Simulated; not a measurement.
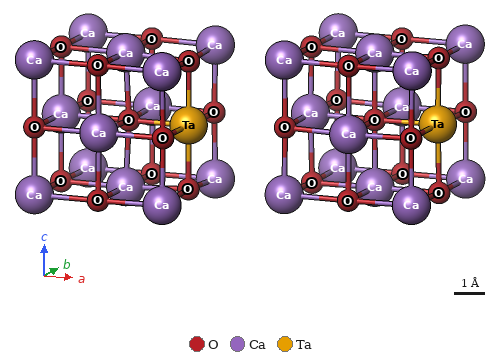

Two geometries of a defect cell of composition O$_{32}$Ca$_{31}$Ta (cell charge −1), drawn at one scale. One is the start of a relaxation, the other its converged end. Style: ball-and-stick. Shown: the atoms within 4.2 Å of the atom that moves most (axes of the cell of the calculation (origin shifted)), slightly off an axis.

All numbers below come from DFT, PBEsol, PAW, plane waves. Settings: plane-wave cutoff 420 eV; k-point mesh 1 × 1 × 1; mesh shifted by (0.25, 0.25, 0.25); no spin polarisation; atoms relaxed in a fixed cell; force threshold 0.03 eV/Å; at most 80 steps.

**Which of the two is the end point?**

The left one is the relaxed one. Over 5 geometry steps the energy falls by 0.666 eV per cell of the calculation. Largest force component: 0.79 eV/Å at the start, 0.021 eV/Å at the end. The largest move is that of an O atom, 0.16 Å along +a. By element the largest moves are O 0.16 Å, Ca 0.06 Å, Ta 0.06 Å. The cell doesn't change. Some distances before and after: O–Ta 2.430 → 2.252 Å, Ca–O 2.405 → 2.537 Å, O–Ta 2.347 → 2.233 Å, O–Ta 2.341 → 2.252 Å. Among the angles between lasting bonds that change: Ca–O–Ca 179.4° → 173.9°, Ca–O–Ca 178.4° → 173.9°, Ca–O–Ta 89.0° → 92.9°.

Limits of the set-up: the cell is charged, on a uniform background, and energies carry no finite-size correction.

The PBEsol relaxation behind this (64 atoms in its input) took 7 s on one NVIDIA GB300 GPU, with 8 threads of Arm Neoverse V2. The command was `dft run in.yaml --threads 8 --pin off --max-ram 118750MiB --runs-dir r --events-out ev --progress --plain --backend cuda --devices 0,`. The host was shared, and the program was a development build.
